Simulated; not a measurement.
## Run report: InGa3P4, single-point calculation

System: InGa3P4 (I-42m, 8 atoms in the cell).
Method: DFT, r2SCAN, plane waves, PAW.

The structure was built on a prototype by a generator; it need not be a known phase. The run did not end well. The geometry comes from this level: r2SCAN.

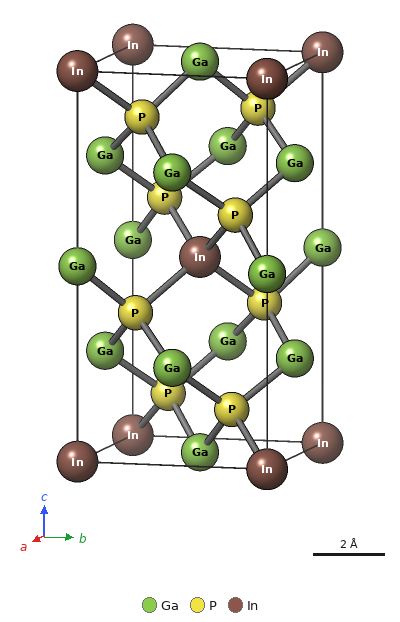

**Figure 1.** The input geometry (ball-and-stick view of the cell 2 times as large as that of the calculation, set on its symmetry axes, seen slightly off an axis). An atom can appear more than once, as a periodic image.

### Input
```yaml
crystal:
  lattice:
    - [-2.7834816796, 2.7834816796, 5.5557041547]
    - [2.7834816796, -2.7834816796, 5.5557041547]
    - [2.7834816796, 2.7834816796, -5.5557041547]
  atoms:
    - { symbol: Ga, position: [0.75, 0.25, 0.5] }
    - { symbol: P, position: [0.133149374, 0.6064081504, 0.0] }
    - { symbol: Ga, position: [0.5, 0.5, 0.0] }
    - { symbol: P, position: [0.866850626, 0.866850626, 0.4732587765] }
    - { symbol: Ga, position: [0.25, 0.75, 0.5] }
    - { symbol: P, position: [0.6064081504, 0.133149374, 0.0] }
    - { symbol: In, position: [0.0, 0.0, 0.0] }
    - { symbol: P, position: [0.3935918496, 0.3935918496, 0.5267412235] }
kpoints:
  mp_grid: { grid: [6, 6, 6] }
hamiltonian:
  xc: r2scan
scf:
  occupations: { method: fixed }
dielectric: {}
```

Machine: 4 threads of AMD EPYC (Zen 5), 32 GiB of memory available, shared host.

Run as:
```bash
dft run input.yaml --threads 4 --pin off --max-ram 6451MiB --backend cpu --events-out ev --progress --plain --runs-dir out
```

### The program's output
```
Engine: dft, x86_64-unknown-linux-gnu
Pseudopotentials: kind: paw
Pseudopotential: Ga, paw, valence charge 13, recommended cutoff 500 eV (meta_gga), Ga.paw
Pseudopotential: P, paw, valence charge 5, recommended cutoff 500 eV (meta_gga), P.paw
Pseudopotential: In, paw, valence charge 13, recommended cutoff 500 eV (meta_gga), In.paw
Functional definition: r2SCAN
  parameter k0 = 0.174
  parameter k1 = 0.065
  parameter a1 = 4.9479
  exchange = r2scan_x(k0 = k0, k1 = k1, a1 = a1)
  correlation = r2scan_c
Crystal: 8 atoms, lattice volume = 172.177 Å³
Basis set: ecut = 500 eV, 4341 PW (Γ), exchange–correlation on 200×200×200 points (64 copies of the dense FFT grid, shifted against one another)
Bands: 44, of which v1, the nominal top of the filled ones, is band 36 counted from 1 (35 counted from 0)
Symmetry: 8 space group operations
k-points: 112 of 216 (irreducible under 1 space group operation, time reversal used)
Non-local potential: Ga, projectors of the file, l = 0: 2, l = 1: 2, l = 2: 3, l = 3: 1
Non-local potential: P, projectors of the file, l = 0: 2, l = 1: 2, l = 2: 2
Non-local potential: In, projectors of the file, l = 0: 2, l = 1: 2, l = 2: 2, l = 3: 2
PAW form: soft (Blöchl's): semilocal exchange-correlation on the pseudo side does not see the compensation charge
PAW frozen core: Ga, regenerated for the run's functional (the file was generated under x = pbe(κ = 0.804, μ = 0.2195149727645171), c = pbe(β = 0.06672455060314922))
PAW frozen core: P, regenerated for the run's functional (the file was generated under x = pbe(κ = 0.804, μ = 0.2195149727645171), c = pbe(β = 0.06672455060314922))
PAW frozen core: In, regenerated for the run's functional (the file was generated under x = pbe(κ = 0.804, μ = 0.2195149727645171), c = pbe(β = 0.06672455060314922))
PAW one-centre angular grid: Ga, 590 points (default); XC on 160 Gauss nodes
PAW one-centre angular grid: P, 302 points (default); XC on 160 Gauss nodes
PAW one-centre angular grid: In, 590 points (default); XC on 289 of its mesh's 2783 points in the sphere
Initial density: superposition of atomic densities (neutral atoms: chi_scale 0, normalization atom), corrected by the library's trained network
Initial wavefunctions: pseudopotential atomic-orbital guess
Functional: x = r2scan, c = r2scan; τ floored in thin density (d = 2e-4 eV/Å³)
SCF iter   1: F=—  HF=-20023.039848 eV  |F-HF|=—  |Δ(HF+E_count)|=         —  Δρ=8.09e-3  dr2=7.02e-2  dr2_τ=3.29e-2  ethr=1.77e-3  ⟨swp⟩=6.0  Hψ=18133  notcnv=0  defer=619
preconditioner: auto → Resta (q_TF=auto, 2.359 Å⁻¹)  ε∞=3.7  [insulator: Δε(μ)=1.705 eV  Ē_g=14.537 eV  n_scr=36 (ndim 8)  ℏωp=24.0 eV  f_vac=0.013  ε∞_Penn≈3.7]
SCF iter   2: F=—  HF=-20023.072633 eV  |F-HF|=—  |Δ(HF+E_count)|=   3.28e-2  Δρ=2.22e-3  dr2=5.32e-3  dr2_τ=3.33e-4  ethr=9.75e-5  ⟨swp⟩=3.0  Hψ=10316  notcnv=0  defer=671
SCF iter   3: F=—  HF=-20023.071200 eV  |F-HF|=—  |Δ(HF+E_count)|=   1.43e-3  Δρ=1.80e-3  dr2=2.63e-3  dr2_τ=4.98e-5  ethr=7.39e-6  ⟨swp⟩=2.1  Hψ=8856  notcnv=0  defer=671
SCF iter   4: F=—  HF=-20023.071508 eV  |F-HF|=—  |Δ(HF+E_count)|=   3.08e-4  Δρ=4.83e-4  dr2=2.56e-4  dr2_τ=4.46e-6  ethr=3.66e-6  ⟨swp⟩=2.0  Hψ=4816  notcnv=0  defer=671
SCF iter   5: F=—  HF=-20023.071545 eV  |F-HF|=—  |Δ(HF+E_count)|=   3.75e-5  Δρ=7.57e-5  dr2=1.06e-5  dr2_τ=5.12e-7  ethr=3.56e-7  ⟨swp⟩=2.0  Hψ=6938  notcnv=0  defer=669
SCF iter   6: F=—  HF=-20023.071551 eV  |F-HF|=—  |Δ(HF+E_count)|=   5.40e-6  Δρ=2.21e-5  dr2=9.33e-7  dr2_τ=1.25e-8  ethr=1.47e-8  ⟨swp⟩=2.0  Hψ=7956  notcnv=0  defer=668
SCF iter   7: F=—  HF=-20023.071543 eV  |F-HF|=—  |Δ(HF+E_count)|=   7.52e-6  Δρ=9.25e-6  dr2=1.53e-7  dr2_τ=2.75e-9  ethr=1.30e-9  ⟨swp⟩=2.0  Hψ=8705  notcnv=0  defer=668
SCF iter   8: F=—  HF=-20023.071543 eV  |F-HF|=—  |Δ(HF+E_count)|=   7.36e-8  Δρ=3.01e-6  dr2=1.68e-8  dr2_τ=1.07e-9  ethr=2.13e-10  ⟨swp⟩=2.0  Hψ=8657  notcnv=0  defer=664
SCF iter   9: F=—  HF=-20023.071543 eV  |F-HF|=—  |Δ(HF+E_count)|=   9.09e-9  Δρ=6.13e-7  dr2=8.72e-10  dr2_τ=1.05e-11  ethr=2.33e-11  ⟨swp⟩=3.0  Hψ=8997  notcnv=0  defer=662
SCF iter  10: F=-20023.071543 eV  HF=-20023.071543 eV  |F-HF|=0.00e0  |Δ(HF+E_count)|=  3.97e-10  Δρ=1.24e-7  dr2=3.96e-11  dr2_τ=8.02e-13  ethr=1.00e-12  ⟨swp⟩=12.8  Hψ=20479  notcnv=0
SCF 1 converged in 10 iterations: F = -20023.071543 eV  dr2 = 3.96e-11
  greatest PAW one-centre occupation: 0.993 electrons in one spin orbital (limit 2), on the Ga atom at site 4 (counted from 0), in its partial waves of l = 2
NSCF: frozen V_eff on 4 k-points
DFPT response loops at Γ: preconditioner auto → Resta (q_TF=auto, 2.359 Å⁻¹)  ε∞=5.8 (no band partly filled); β = 1.00, the filter's whole step (`scf.mixing.beta` (0.50) is not read by the response loops at its default; to damp them type it under 1.00, their step now; it binds the ground state too); Broyden in place of MSR1
── the response to a field inside a basis, on 8×8×10 k-points: an SCF that follows is theirs, and a resumed run solves both again ──
Bands: 37, of which v1, the nominal top of the filled ones, is band 36 counted from 1 (35 counted from 0)
k-points: 180 of 640 (irreducible under 2 space group operations, time reversal used)
Initial density: handed on by an earlier stage of this run
Initial wavefunctions: pseudopotential atomic-orbital guess (no wavefunctions were taken with the density)
Eigensolver: Dense (180 Hₖ)
SCF iter   1: F=—  HF=-20022.773154 eV  |F-HF|=—  |Δ(HF+E_count)|=         —  Δρ=4.45e-4  dr2=1.80e-4  dr2_τ=1.57e-5  ethr=1.00e-1
preconditioner: auto → Resta (q_TF=auto, 2.359 Å⁻¹)  ε∞=4.4  [insulator: Δε(μ)=1.913 eV  Ē_g=13.102 eV  n_scr=36 (ndim 8)  ℏωp=24.0 eV  f_vac=0.009  ε∞_Penn≈4.4]
SCF iter   2: F=—  HF=-20022.773238 eV  |F-HF|=—  |Δ(HF+E_count)|=   8.38e-5  Δρ=2.45e-4  dr2=5.92e-5  dr2_τ=2.09e-6  ethr=2.49e-7
SCF iter   3: F=—  HF=-20022.773284 eV  |F-HF|=—  |Δ(HF+E_count)|=   4.65e-5  Δρ=1.03e-4  dr2=1.31e-5  dr2_τ=3.69e-7  ethr=8.22e-8
SCF iter   4: F=—  HF=-20022.773292 eV  |F-HF|=—  |Δ(HF+E_count)|=   8.24e-6  Δρ=1.80e-5  dr2=1.01e-6  dr2_τ=2.15e-8  ethr=1.82e-8
SCF iter   5: F=-20022.773292 eV  HF=-20022.773292 eV  |F-HF|=1.87e-8  |Δ(HF+E_count)|=   5.52e-8  Δρ=5.24e-6  dr2=4.68e-8  dr2_τ=1.54e-9  ethr=1.40e-9
SCF 1 converged in 5 iterations: F = -20022.773292 eV  dr2 = 4.68e-8
  greatest PAW one-centre occupation: 0.993 electrons in one spin orbital (limit 2), on the Ga atom at site 0 (counted from 0), in its partial waves of l = 2
DFPT response loops at Γ: preconditioner auto → Resta (q_TF=auto, 2.359 Å⁻¹)  ε∞=5.6 (no band partly filled); β = 1.00, the filter's whole step (`scf.mixing.beta` (0.50) is not read by the response loops at its default; to damp them type it under 1.00, their step now; it binds the ground state too); Broyden in place of MSR1
Step cancelled. What follows is not a result of the run: it is the report of the run's own solve, on kpoints, which converged after 10 SCF iterations.
Free energy (F): -20023.071543 eV
Harris-Foulkes:  -20023.071543 eV  (|F-HF|=0.00e0)
Internal energy: -20023.071543 eV  (E = F + TS)
E sigma→0 (E₀):  -20023.071543 eV
Fermi energy:    6.854901 eV
--- Per-component energies (eV) ---
  E_band       = -266.267787
  E_kinetic    = 868.939816
  E_local      = -8041.604561  (includes V_loc(G=0)·N_el)
  E_nonlocal   = 1783.202778
  E_hartree    = 3631.305871
  E_xc         = -621.543564
  E_vxc        = -545.141058  (∫ρ·V_xc dr)
  E_paw        = -12501.395836  (= ΣΔE_a)
  E_vpaw       = -1622.518764  (= ΣTr[D̂ρ^β])
  E_aug_tail   = -0.000113  (compensation charges beyond the density's cutoff)
  E_vtau       = 28.242542  (kinetic-family band-sum trace: ∫τ·v_τ [+ j·A + Jᵃ·Aᵃ] dr)
  E_ewald      = -5140.618902
  E_core_change = -1.357032  (= ΣΔE_core)
  E_smearing   = -0.000000  (= −TS)
  E_closure    = 0.000000  (closes the sum)
  Σ components = -20023.071543   (vs F -20023.071543, Δ=0.00e0)
--- Band table (eV; the first three rows and the last of 112) ---
  k-point 0: bands = ["-8.2587", "-8.2385", "-8.2385", "-8.1498", "-8.1498", "-8.1090", "-8.1005", "-8.0918", "-8.0782", "-8.0767", "-8.0767", "-8.0644", "-8.0514", "-8.0016", "-7.9854", "-7.8285", "-7.8285", "-7.8177", "-7.6852", "-7.6803", "-5.8845", "-2.9653", "-2.8684", "-2.8684", "-0.0642", "0.0812", "0.9939", "3.2794", "3.3788", "3.4171", "3.4171", "4.2074", "4.2074", "6.8009", "6.8549", "6.8549", "8.6511", "8.7910", "9.1339", "11.0652", "11.0652", "11.0956", "11.7927", "11.7927"]
  k-point 1: bands = ["-8.2510", "-8.2358", "-8.2305", "-8.1641", "-8.1475", "-8.1193", "-8.0970", "-8.0874", "-8.0830", "-8.0814", "-8.0699", "-8.0637", "-8.0541", "-8.0003", "-7.9852", "-7.8368", "-7.8318", "-7.8260", "-7.6843", "-7.6795", "-5.6426", "-3.1876", "-3.1678", "-2.9420", "0.0541", "0.3049", "0.9990", "3.1509", "3.2734", "3.3407", "4.2224", "4.3960", "4.5611", "5.2371", "6.1971", "6.7453", "9.0128", "9.7775", "10.4415", "10.9030", "10.9681", "11.2998", "11.3631", "11.6885"]
  k-point 2: bands = ["-8.2360", "-8.2319", "-8.2160", "-8.1922", "-8.1425", "-8.1376", "-8.0969", "-8.0963", "-8.0831", "-8.0758", "-8.0632", "-8.0627", "-8.0594", "-7.9981", "-7.9872", "-7.8473", "-7.8386", "-7.8350", "-7.6815", "-7.6772", "-4.9667", "-3.6519", "-3.6196", "-3.1838", "0.2867", "0.2978", "0.8090", "2.8346", "3.1326", "4.2968", "4.6122", "4.8444", "4.8874", "5.3739", "5.4044", "6.3638", "9.5333", "9.8402", "10.0327", "10.4176", "11.4344", "11.5274", "11.9086", "11.9280"]
  k-point 111: bands = ["-8.2548", "-8.2548", "-8.2364", "-8.1418", "-8.1418", "-8.1344", "-8.1080", "-8.0886", "-8.0830", "-8.0709", "-8.0681", "-8.0681", "-8.0502", "-7.9995", "-7.9828", "-7.8289", "-7.8212", "-7.8212", "-7.6852", "-7.6796", "-4.9344", "-4.7355", "-2.9603", "-2.9603", "-0.0703", "0.4423", "3.0792", "3.2271", "4.0913", "4.1364", "4.1364", "4.3622", "4.9511", "4.9511", "5.4422", "5.4422", "8.8229", "8.8229", "8.9510", "9.1627", "9.3448", "9.3686", "10.7127", "10.9685"]
End of that report.
Error: SIGTERM received: cancelled by the caller after 5 completed visits to k-points in the stopped stage of the field's basis
```

### What the run reported

```csv
quantity,value
outcome,stopped at the time limit
space group (tolerance 0.01 Å),I-42m (121)
wall time,4.4 min (CPU time 17 min)
peak memory,5.7 GiB
```

The run was cut off by its time limit, so the output is incomplete.
